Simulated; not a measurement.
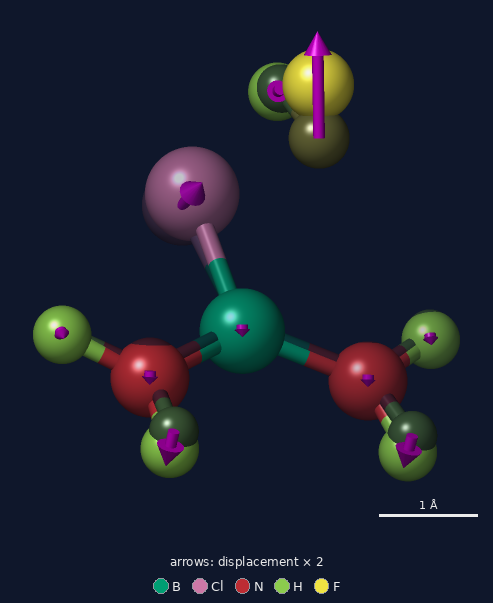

A relaxation of BN₂H₅ClF. The starting structure is drawn faded, the final one solid; purple arrows show the displacements, 2 times their true length. The two geometries are superimposed by the best rigid fit.

The picture is a ball-and-stick view, seen at a tilt.

The run was meant to prepare an end point of a later path (reaction) calculation, from a guessed geometry; whether the relaxed structure still is that end point isn't judged here.

Theory: RKS B3LYP-D4/def2-SVP. Settings: no spin polarisation; force threshold 0.03 eV/Å; at most 50 steps.

### Atoms of which element are displaced furthest, and by how much?

Fluorine: up to 0.55 Å, against 0.25 Å for chlorine.

### Describe the change and its energy.

After 6 accepted moves (8 points after the start) the energy has fallen by 4.14 kcal/mol. Largest force component: 0.59 eV/Å at the start, 0.01 eV/Å at the end. The line search rejected the trial steps at points 4, 6 of the run, counted from 0. The F atom moves most after the best rigid fit: 0.55 Å. Largest moves by element: F 0.55 Å, Cl 0.25 Å, H 0.21 Å, N 0.07 Å, B 0.06 Å. Among the contacts that change: B–Cl 1.850 → 1.830 Å, F–H 0.926 → 0.935 Å. Cost: 24 s on 2 threads of Arm Neoverse V1, with other jobs on the host, peak memory 0.19 GiB.

Limits of the set-up: the start holds two separate molecules, 2.5 Å apart at their closest, whose relative position is a soft coordinate.
